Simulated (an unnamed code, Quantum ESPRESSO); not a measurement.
# Thickness dependence of 1T-MgBr2, part 6 of 7

What does each added layer of 1T-MgBr2 bring in screening, and what does it do to the gap?

Quantum ESPRESSO 7.5; plane-wave DFT, LDA, GBRV ultrasoft pseudopotentials; geometry by the unnamed code with PAW datasets.

So far. Step 13 (Potential by pp.x, 2 layers): The slope in the vacuum is 0.100 eV/Å for an applied 0.10 V/Å, as it should be. Step 14 (Band structure, 2 layers: no field): Along this path the valence top lies at Γ and the conduction bottom at Γ.

## 16. Relaxation with the unnamed code, 3 layers

Level of this step: plane-wave DFT, PBE-D3(BJ), unnamed-code PAW (unnamed code).

System of this step: 1T-MgBr2, 3 layers, AA stacking. The cell holds 9 atoms: 6 Br and 3 Mg. Cell: a = 3.880 Å, b = 3.880 Å, c = 31.029 Å, α = 90.0°, β = 90.0°, γ = 120.0°. It derives from MgBr2. Vacuum lies along c.

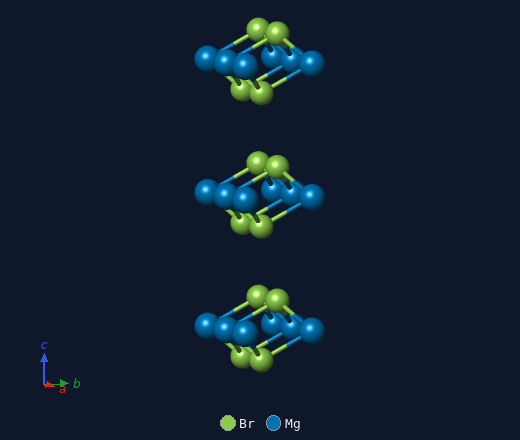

The cell of this step (bromine green, magnesium blue). 2×1×1 cells are drawn. Some periodic images of atoms are drawn too.

input.yaml

```yaml
crystal:
  lattice:
    - [3.88, 0.0, 0.0]
    - [-1.94, 3.3601785667, 0.0]
    - [0.0, 0.0, 31.028637089]
  atoms:
    - { symbol: Br, position: [0.6666666667, 0.3333333333, 0.2739404884] }
    - { symbol: Mg, position: [0.0, 0.0, 0.3138425369] }
    - { symbol: Br, position: [0.3333333333, 0.6666666667, 0.3537445854] }
    - { symbol: Br, position: [0.6666666667, 0.3333333333, 0.4600979515] }
    - { symbol: Mg, position: [0.0, 0.0, 0.5] }
    - { symbol: Br, position: [0.3333333333, 0.6666666667, 0.5399020485] }
    - { symbol: Br, position: [0.6666666667, 0.3333333333, 0.6462554146] }
    - { symbol: Mg, position: [0.0, 0.0, 0.6861574631] }
    - { symbol: Br, position: [0.3333333333, 0.6666666667, 0.7260595116] }
kpoints:
  mp_grid: { grid: [6, 6, 1] }
hamiltonian:
  xc: pbe
  dispersion: d3bj
scf:
  occupations: { method: fermi_dirac, width: 0.05 }
  convergence: { dr2_threshold: 1.0e-08 }
efield:
  axis: 3
  dipole_correction: true
  ramp_position: 0.97
  ramp_width: 0.04
relax:
  f_tol: 0.01
  cell: { fix: [c, alpha, beta] }
output:
  write_potential: true
  write_density: true
  volumetric_format: npy
```

The run is started by

```bash
> dft run input.yaml --threads 4 --pin off --max-ram 8192MiB --backend cpu --events-out ev --progress --plain --runs-dir out
```

Numbers of over 12 decimals in the logs are rounded to 6 here.

Log:

```text
[...]
Crystal: 9 atoms, lattice volume = 404.536 Å³
Basis set: ecut = 420 eV, 7963 PW (Γ), exchange–correlation on 54×54×432 points (8 copies of the dense FFT grid, shifted against one another)
Bands: 45, of which v1, the nominal top of the filled ones, is band 36 counted from 1 (35 counted from 0)
Symmetry: 6 space group operations
k-points: 7 of 36 (time reversal used)
[...]
SCF iter   1: F=—  HF=-22484.806547 eV  |F-HF|=—  |Δ(HF+E_count)|=         —  Δρ=4.24e-4  dr2=1.24e-3  ethr=1.77e-3  p=-0.000 e·Å  D=-1.22e-5 V/Å  ΔV_dip=0.00 eV  dr2_dipole=5.80e-9  V_vac-E_F(+/−)=4.67/4.67 eV  ⟨swp⟩=14.3  Hψ=1942  notcnv=0  defer=1
[...]
SCF iter   8: F=-22484.808692 eV  HF=-22484.808692 eV  |F-HF|=9.06e-10  |Δ(HF+E_count)|=   4.58e-9  Δρ=3.60e-7  dr2=1.61e-9  ethr=1.39e-11  p=0.000 e·Å  D=2.56e-7 V/Å  ΔV_dip=-0.00 eV  dr2_dipole=2.23e-13  V_vac-E_F(+/−)=4.58/4.58 eV  ⟨swp⟩=9.7  Hψ=2103  notcnv=0
SCF 1 converged in 8 iterations: F = -22484.808692 eV  dr2 = 1.61e-9
[...]
relax step   1: F+E_penalty+E_count = -22484.80869197 eV  Δ(F+E_penalty+E_count) = +0.000e0 eV  max|allowed force component| = 1.807e0 eV/Å  Δτ_max = 0.0000 Å  P = +3.794 GPa  Ω = 404.536 Å³  fix = [c, alpha, beta]  reactions: c +5.185 GPa  (8 SCF iters, accepted)
Crystal: 9 atoms, lattice volume = 406.459 Å³
Basis set: ecut = 420 eV, 8011 PW (Γ), exchange–correlation on 54×54×432 points (8 copies of the dense FFT grid, shifted against one another)
[...]
SCF iter   8: F=-22485.975237 eV  HF=-22485.975237 eV  |F-HF|=7.53e-10  |Δ(HF+E_count)|=   3.76e-8  Δρ=4.58e-7  dr2=1.18e-9  ethr=1.39e-11  p=-0.000 e·Å  D=-6.39e-8 V/Å  ΔV_dip=0.00 eV  dr2_dipole=6.12e-13  V_vac-E_F(+/−)=4.86/4.86 eV  ⟨swp⟩=9.0  Hψ=2047  notcnv=0
SCF 2 converged in 8 iterations: F = -22485.975237 eV  dr2 = 1.18e-9
relax step   2: F+E_penalty+E_count = -22485.97523747 eV  Δ(F+E_penalty+E_count) = -1.167e0 eV  max|allowed force component| = 3.495e-1 eV/Å  Δτ_max = 0.1949 Å  P = +0.497 GPa  Ω = 406.459 Å³  energy of the carried Pulay correction = -7.763e-5 eV  fix = [c, alpha, beta]  reactions: c +1.551 GPa  (8 SCF iters, accepted)
Crystal: 9 atoms, lattice volume = 404.891 Å³
[...]
SCF iter   8: F=-22486.054918 eV  HF=-22486.054918 eV  |F-HF|=9.75e-10  |Δ(HF+E_count)|=   9.45e-9  Δρ=4.69e-7  dr2=1.72e-9  ethr=1.39e-11  p=0.000 e·Å  D=4.44e-7 V/Å  ΔV_dip=-0.00 eV  dr2_dipole=1.33e-12  V_vac-E_F(+/−)=4.96/4.96 eV  ⟨swp⟩=9.0  Hψ=1981  notcnv=0
SCF 3 converged in 8 iterations: F = -22486.054918 eV  dr2 = 1.72e-9
relax step   3: F+E_penalty+E_count = -22486.05491842 eV  Δ(F+E_penalty+E_count) = -7.968e-2 eV  max|allowed force component| = 9.472e-2 eV/Å  Δτ_max = 0.2000 Å  P = -0.039 GPa  Ω = 404.891 Å³  energy of the carried Pulay correction = -1.439e-5 eV  fix = [c, alpha, beta]  reactions: c +0.674 GPa  (8 SCF iters, accepted)
[...]
relax step   4: F+E_penalty+E_count = -22486.09914771 eV  Δ(F+E_penalty+E_count) = -4.423e-2 eV  max|allowed force component| = 3.997e-2 eV/Å  Δτ_max = 0.1941 Å  P = -0.100 GPa  Ω = 398.147 Å³  energy of the carried Pulay correction = +2.606e-4 eV  fix = [c, alpha, beta]  reactions: c +0.212 GPa  (8 SCF iters, accepted)
[...]
relax step   5: F+E_penalty+E_count = -22486.11400193 eV  Δ(F+E_penalty+E_count) = -1.485e-2 eV  max|allowed force component| = 1.511e-2 eV/Å  Δτ_max = 0.1782 Å  P = -0.008 GPa  Ω = 392.852 Å³  energy of the carried Pulay correction = +4.798e-4 eV  fix = [c, alpha, beta]  reactions: c +0.020 GPa  (7 SCF iters, accepted)
[...]
relax step   6: F+E_penalty+E_count = -22486.11427090 eV  Δ(F+E_penalty+E_count) = -2.690e-4 eV  max|allowed force component| = 5.628e-3 eV/Å  Δτ_max = 0.0254 Å  P = +0.003 GPa  Ω = 392.343 Å³  energy of the carried Pulay correction = +5.010e-4 eV  fix = [c, alpha, beta]  reactions: c +0.001 GPa  (6 SCF iters, accepted)
[...]
SCF iter   4: F=-22486.113782 eV  HF=-22486.113782 eV  |F-HF|=3.09e-10  |Δ(HF+E_count)|=   5.08e-8  Δρ=5.90e-7  dr2=1.02e-9  ethr=1.39e-11  p=0.000 e·Å  D=7.55e-9 V/Å  ΔV_dip=-0.00 eV  dr2_dipole=1.42e-12  V_vac-E_F(+/−)=4.96/4.96 eV  ⟨swp⟩=15.3  Hψ=2348  notcnv=0
SCF 7 converged in 4 iterations: F = -22486.113782 eV  dr2 = 1.02e-9
relax step   7: F+E_penalty+E_count = -22486.11378159 eV  Δ(F+E_penalty+E_count) = +4.893e-4 eV  max|allowed force component| = 5.658e-3 eV/Å  Δτ_max = 0.0000 Å  P = +0.003 GPa  Ω = 392.343 Å³  fix = [c, alpha, beta]  reactions: c +0.001 GPa  stress off target by 4.07e-3 GPa on what of the cell is left free  SCF on the basis re-selected at this cell (its energy is not comparable with the rows above)  (4 SCF iters)
[...]
SCF converged after 4 iterations
Free energy (F): -22486.113782 eV
[...]
Internal energy: -22486.113782 eV  (E = F + TS)
E sigma→0 (E₀):  -22486.113782 eV
Fermi energy:    1.078965 eV
Dipole field:    D = 0.000001 V/Å  (p = 0.000002 e·Å, saw-weighted, corrected)
Work function:   Φ+ = 4.9620 eV   Φ− = 4.9621 eV
[...]
--- Forces (eV/Å), atoms counted from 1 ---
  atom   1  Br     0.00000000     0.00000000     0.00236501
  atom   2  Mg     0.00000000    -0.00000000    -0.00565792
  atom   3  Br     0.00000000    -0.00000000     0.00299046
  atom   4  Br    -0.00000000     0.00000000    -0.00210991
  atom   5  Mg     0.00000000     0.00000000     0.00013158
  atom   6  Br     0.00000000    -0.00000000    -0.00013951
  atom   7  Br     0.00000000     0.00000000    -0.00032969
  atom   8  Mg     0.00000000     0.00000000     0.00553146
  atom   9  Br    -0.00000000    -0.00000000    -0.00278219
  max |Σ_I F_I| component: 7.07e-7 eV/Å
--- Stress (GPa, compression-positive) ---
        0.004075       0.000000      -0.000000
        0.000000       0.004075      -0.000000
        0.000000      -0.000000       0.001427
  P = ⅓ Tr σ = 0.0032 GPa (0.032 kbar)
--- Band table (eV; the first three rows and the last of 7) ---
  k-point 0: bands = [... 32 lower, -1.3025, -1.3025, -1.2845, -1.2845, 3.3344, 3.6792, 4.1506, 4.7968, ... 5 higher]
  k-point 1: bands = [... 32 lower, -1.4554, -1.3958, -1.3623, -1.3390, 4.3092, 4.4943, 4.7754, 5.5901, ... 5 higher]
  k-point 2: bands = [... 32 lower, -1.6977, -1.6191, -1.6166, -1.5675, 4.4347, 4.5999, 4.7249, 5.3029, ... 5 higher]
  k-point 6: bands = [... 32 lower, -1.9642, -1.9641, -1.7702, -1.7702, 4.7822, 5.0660, 5.3655, 6.4112, ... 5 higher]
--- Relaxed structure (6 steps of the walk, 6 accepted, 1 SCFs on fresh bases) ---
[...]
cell:  # Å, volume = 392.3434 Å³
    - [3.821083, -2.1803573194770284e-18, 0]
    - [-1.910542, 3.309155, 0]
    - [0, 0, 31.028637089]
  atoms:
    - { symbol: Br, position: [0.666667, 0.333333, 0.248515] }
    - { symbol: Mg, position: [-4.861555486409857e-18, 0, 0.297416] }
    - { symbol: Br, position: [0.333333, 0.666667, 0.346129] }
    - { symbol: Br, position: [0.666667, 0.333333, 0.451383] }
    - { symbol: Mg, position: [0, 0, 0.500073] }
    - { symbol: Br, position: [0.333333, 0.666667, 0.548765] }
    - { symbol: Br, position: [0.666667, 0.333333, 0.653794] }
    - { symbol: Mg, position: [4.8398597387145774e-18, 0, 0.702511] }
    - { symbol: Br, position: [0.333333, 0.666667, 0.751414] }
```

The job ended after 19 s (4 threads of Arm Neoverse V1, shared host; peak memory 0.7 GiB).

The steps of the relaxation:

```tsv
step	energy less that of the first step (eV)	largest force component (eV/Å)	pressure (GPa)	volume (Å³)
1	0.0000	1.8065	3.79	404.54
2	-1.1665	0.3495	0.50	406.46
3	-1.2462	0.0947	-0.04	404.89
4	-1.2905	0.0400	-0.10	398.15
5	-1.3053	0.0151	-0.01	392.85
6	-1.3056	0.0056	0.00	392.34
7*	-1.3051	0.0057	0.00	392.34
```

Relaxation steps marked * repeat the geometry before them on a plane-wave basis chosen anew for their cell, so energy and pressure can jump there.

Forces are held to the 6 operations that the run works with; a distortion that breaks them can't arise in this run.

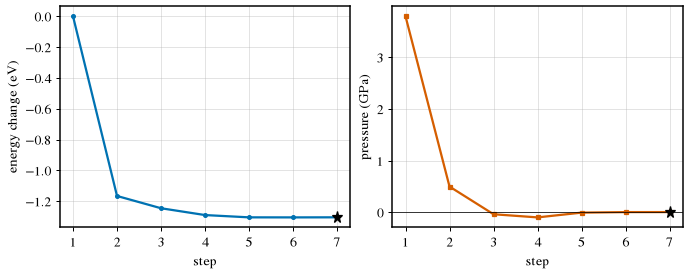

Energy and pressure along the relaxation. Stars mark steps on a basis chosen anew.

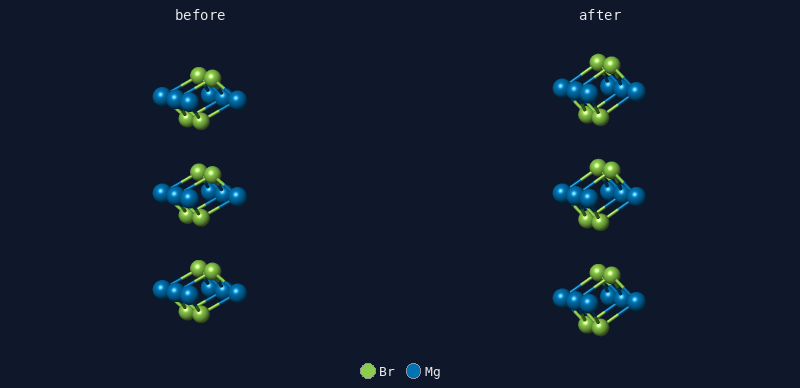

The structure before and after the relaxation, drawn at the same scale.

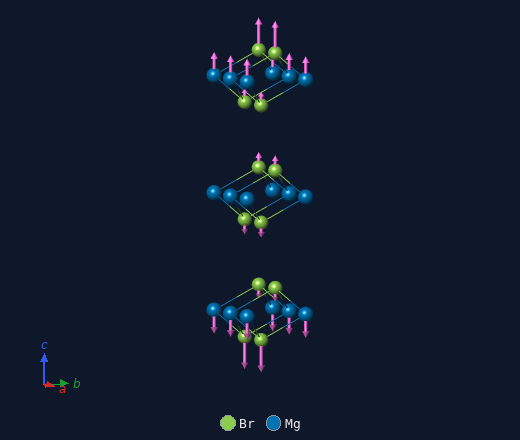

Displacements in the relaxation, exaggerated, measured against the changing cell; the longest in the cell stands for 0.79 Å. 2×1×1 cells are drawn. Some periodic images of atoms are drawn too.

```tsv
cell as run	before	after	change
a (Å)	3.880	3.821	-1.5 %
b (Å)	3.880	3.821	-1.5 %
```

The atoms that moved most (Å, along periodic axes as changes of fractional coordinates times the final cell, across vacuum about the mean position):

```tsv
atom	dx	dy	dz	length
Br1	0.000	0.000	-0.789	0.789
Br9	0.000	0.000	0.787	0.787
Mg2	0.000	0.000	-0.510	0.510
Mg8	0.000	0.000	0.507	0.507
Br6	0.000	0.000	0.275	0.275
Br4	0.000	0.000	-0.270	0.270
Br3	0.000	0.000	-0.236	0.236
Br7	0.000	0.000	0.234	0.234
```

This step gave:

* free energy: -22486.1138 eV
* Fermi energy: 1.079 eV
* gap by band count: 4.619 eV
* dipole along the normal: 2.50e-6 e·Å
* vacuum level at the upper face over a Fermi level inside the gap: 4.962 eV
* vacuum level at the lower face over a Fermi level inside the gap: 4.962 eV

## 17. Ground state, 3 layers: no field

Level of this step: plane-wave DFT, LDA, GBRV ultrasoft pseudopotentials (Quantum ESPRESSO 7.5).

n3.f0.in

```
&control
  prefix = 'n3.f0'
  outdir = './out'
  pseudo_dir = './pseudo'
  calculation = 'scf'
  tprnfor = .true.
  tefield = .true.
  dipfield = .true.
/
&system
  ibrav = 0
  nat = 9
  ntyp = 2
  ecutwfc = 40
  ecutrho = 200
  occupations = 'smearing'
  smearing = 'fd'
  degauss = 0.004
  edir = 3
  emaxpos = 0.97
  eopreg = 0.04
  eamp = 0.0
  nbnd = 40
/
&electrons
  conv_thr = 1e-09
  mixing_beta = 0.4
  electron_maxstep = 120
  mixing_mode = 'plain'
/
ATOMIC_SPECIES
  Br  79.9040  br_lda_v1.4.uspp.F.UPF
  Mg  24.3050  mg_lda_v1.4.uspp.F.UPF
CELL_PARAMETERS angstrom
  3.82108326154027 -0.00000000000000 -0.00000000000000
  -1.91054163077013 3.30915517446937 0.00000000000000
  -0.00000000000000 0.00000000000000 31.02863708900000
ATOMIC_POSITIONS crystal
  Br  0.666666666667 0.333333333333 0.248514602314
  Mg  -0.000000000000 0.000000000000 0.297415648849
  Br  0.333333333333 0.666666666667 0.346129446962
  Br  0.666666666667 0.333333333333 0.451383431492
  Mg  0.000000000000 -0.000000000000 0.500073302478
  Br  0.333333333333 0.666666666667 0.548764557244
  Br  0.666666666667 0.333333333333 0.653794080878
  Mg  0.000000000000 -0.000000000000 0.702511042593
  Br  0.333333333333 0.666666666667 0.751413887189
K_POINTS automatic
  6 6 1 0 0 0
```

The run is started by

```bash
> OMP_NUM_THREADS=1 mpirun -n 4 pw.x -nk 2 -in n3.f0.in > n3.f0.out
```

Log:

```text
[banner, memory and clock lines left out]
Program PWSCF v.7.5 starts
[...]
number of electrons       =        72.00
     number of Kohn-Sham states=           40
     kinetic-energy cutoff     =      40.0000  Ry
     charge density cutoff     =     200.0000  Ry
[...]
number of k points=    20  Fermi-Dirac smearing, width (Ry)=  0.0040
[...]
Dense  grid:   126491 G-vectors     FFT dimensions: (  36,  36, 270)
[...]
negative rho (up, down):  5.317E-04 0.000E+00
[...]
Starting wfcs are   39 randomized atomic wfcs +    1 random wfcs
[...]
negative rho (up, down):  3.237E-04 0.000E+00
[...]
estimated scf accuracy    <       0.22878678 Ry
[...]
negative rho (up, down):  2.063E-04 0.000E+00
[...]
estimated scf accuracy    <       0.03514887 Ry
[...]
negative rho (up, down):  1.398E-04 0.000E+00
[...]
estimated scf accuracy    <       0.00380811 Ry
[...]
negative rho (up, down):  1.046E-04 0.000E+00
[...]
estimated scf accuracy    <       0.00065450 Ry
[...]
negative rho (up, down):  8.201E-05 0.000E+00
[...]
estimated scf accuracy    <       0.00001858 Ry
[...]
negative rho (up, down):  6.989E-05 0.000E+00
[...]
estimated scf accuracy    <       0.00000186 Ry
[...]
negative rho (up, down):  6.358E-05 0.000E+00
[...]
estimated scf accuracy    <       0.00000016 Ry
[...]
negative rho (up, down):  6.031E-05 0.000E+00
[...]
estimated scf accuracy    <       0.00000007 Ry
[...]
negative rho (up, down):  5.855E-05 0.000E+00
[...]
estimated scf accuracy    <          2.2E-09 Ry
[...]
negative rho (up, down):  5.758E-05 0.000E+00
[...]
Total length         56.2902 bohr
[...]
estimated scf accuracy    <          3.1E-09 Ry
[...]
negative rho (up, down):  5.623E-05 0.000E+00
[...]
Computed dipole along edir(3) :
        Dipole               -0.0000 Ry au,         -0.0000 Debye
        Dipole field         -0.0000 Ry au,
        Potential amp.        0.0000 Ry
        Total length         56.2902 bohr
[...]
the Fermi energy is     1.3456 ev
!    total energy              =    -655.53128022 Ry
     estimated scf accuracy    <          1.5E-10 Ry
     smearing contrib. (-TS)   =      -0.00000000 Ry
     internal energy E=F+TS    =    -655.53128022 Ry
[...]
one-electron contribution =   -2767.24876351 Ry
     hartree contribution      =    1384.76995066 Ry
     xc contribution           =    -204.54023944 Ry
     ewald contribution        =     931.48777207 Ry
     electric field correction =       0.00000000 Ry
     convergence has been achieved in  11 iterations
     negative rho (up, down):  5.623E-05 0.000E+00
[...]
Total force =     0.021505     Total SCF correction =     0.000040
[...]
```

This step gave:

| Quantity | Value |
| --- | --- |
| free energy | -8918.9574 eV |
| Fermi energy | 1.346 eV |
| dipole along the normal | 0 e·Å |
| valence top, on the run's zero | -1.562 eV |
| conduction bottom, on the run's zero | 2.736 eV |
| gap by band count | 4.298 eV |

## 18. Electrostatic potential, 3 layers

n3.f0.pot.in

```
&inputpp
  prefix = 'n3.f0'
  outdir = './out'
  filplot = 'n3.f0.pot.dat'
  plot_num = 11
/
```

The run is started by

```bash
> OMP_NUM_THREADS=1 mpirun -n 4 pp.x -in n3.f0.pot.in > n3.f0.pot.out
```

Numbers from this step:

```
slope of the potential above                                          : 4.21e-5 eV/Å
upper vacuum line continued to the top atoms, over the valence top    : 7.525 eV
slope of the potential below                                          : 8.44e-6 eV/Å
lower vacuum line continued to the bottom atoms, over the valence top : 7.525 eV
vacuum level at the upper face over the valence top of the mesh       : 7.525 eV
vacuum level at the lower face over the valence top of the mesh       : 7.525 eV
```

## 19. SCF with pw.x, 3 layers: field 0.1 V/Å

n3.f1.in is the input of step 17 with these lines changed:

```diff
@@ -1,3 +1,3 @@
 &control
-  prefix = 'n3.f0'
+  prefix = 'n3.f1'
   outdir = './out'
@@ -21,3 +21,3 @@
   eopreg = 0.04
-  eamp = 0.0
+  eamp = 0.00194469
   nbnd = 40
@@ -29,2 +29,3 @@
   mixing_mode = 'plain'
+  startingpot = 'file'
 /
```

The run is started by

```bash
> cp -r out/n3.f0.save out/n3.f1.save
> OMP_NUM_THREADS=1 mpirun -n 4 pw.x -nk 2 -in n3.f1.in > n3.f1.out
```

Log:

```text
[banner, memory and clock lines left out]
Program PWSCF v.7.5 starts
[...]
number of electrons       =        72.00
     number of Kohn-Sham states=           40
     kinetic-energy cutoff     =      40.0000  Ry
     charge density cutoff     =     200.0000  Ry
[...]
number of k points=    20  Fermi-Dirac smearing, width (Ry)=  0.0040
[...]
Dense  grid:   126491 G-vectors     FFT dimensions: (  36,  36, 270)
[...]
The initial density is read from file :
[...]
negative rho (up, down):  5.623E-05 0.000E+00
[...]
Starting wfcs are   39 randomized atomic wfcs +    1 random wfcs
[...]
negative rho (up, down):  5.614E-05 0.000E+00
[...]
estimated scf accuracy    <       0.00476404 Ry
[...]
negative rho (up, down):  5.616E-05 0.000E+00
[...]
estimated scf accuracy    <       0.00262382 Ry
[...]
negative rho (up, down):  5.617E-05 0.000E+00
[...]
estimated scf accuracy    <       0.00000602 Ry
[...]
negative rho (up, down):  5.618E-05 0.000E+00
[...]
estimated scf accuracy    <       0.00000273 Ry
[...]
negative rho (up, down):  5.619E-05 0.000E+00
[...]
estimated scf accuracy    <       0.00000030 Ry
[...]
negative rho (up, down):  5.620E-05 0.000E+00
[...]
estimated scf accuracy    <       0.00000009 Ry
[...]
negative rho (up, down):  5.620E-05 0.000E+00
[...]
estimated scf accuracy    <          7.8E-09 Ry
[...]
negative rho (up, down):  5.620E-05 0.000E+00
[...]
estimated scf accuracy    <          4.0E-09 Ry
[...]
negative rho (up, down):  5.620E-05 0.000E+00
[...]
estimated scf accuracy    <          1.3E-09 Ry
[...]
negative rho (up, down):  5.620E-05 0.000E+00
[...]
Computed dipole along edir(3) :
        Dipole                0.1738 Ry au,          0.4417 Debye
        Dipole field          0.0008 Ry au,
        E field amplitude [Ha a.u.]:  1.9447E-03
        Potential amp.        0.1261 Ry
        Total length         56.2902 bohr
[...]
the Fermi energy is     1.3346 ev
!    total energy              =    -655.53161813 Ry
     estimated scf accuracy    <          2.8E-12 Ry
     smearing contrib. (-TS)   =      -0.00000000 Ry
     internal energy E=F+TS    =    -655.53161813 Ry
[...]
one-electron contribution =   -2767.24743652 Ry
     hartree contribution      =    1384.76873178 Ry
     xc contribution           =    -204.54015294 Ry
     ewald contribution        =     931.48777207 Ry
     electric field correction =      -0.00053252 Ry
     convergence has been achieved in  10 iterations
     negative rho (up, down):  5.620E-05 0.000E+00
[...]
Total force =     0.021825     Total SCF correction =     0.000004
[...]
```

This step gave:

```
free energy                          : -8918.9620 eV
Fermi energy                         : 1.335 eV
dipole along the normal              : 0.09196 e·Å
valence top, on the run's zero       : -1.367 eV
conduction bottom, on the run's zero : 2.701 eV
gap by band count                    : 4.068 eV
```

## 20. Potential by pp.x, 3 layers

n3.f1.pot.in

```
&inputpp
  prefix = 'n3.f1'
  outdir = './out'
  filplot = 'n3.f1.pot.dat'
  plot_num = 11
/
```

The run is started by

```bash
> OMP_NUM_THREADS=1 mpirun -n 4 pp.x -in n3.f1.pot.in > n3.f1.pot.out
```

Numbers from this step:

```
slope of the potential above                                          : 0.1000 eV/Å
upper vacuum line continued to the top atoms, over the valence top    : 7.471 eV
slope of the potential below                                          : 0.1000 eV/Å
lower vacuum line continued to the bottom atoms, over the valence top : 7.227 eV
```

The slope in the vacuum is 0.100 eV/Å for an applied 0.10 V/Å, as it should be.

(Part 6 of 7 ends here.)

[Logs are printed without paths, hosts, clocks, repeated set-up lines and the standing remarks that a program may print on its own settings, such as how far it seeks lower states.]

[Hosts, paths, dates, database ids (printed as entryN), source tags and the programs' standing remarks are cut or masked in the printed files.]

[Maps of the electrostatic potential energy from the unnamed code leave out the sawtooth potential of an applied field or a dipole correction, so their vacuum need not be flat; planar profiles and work functions include it.]
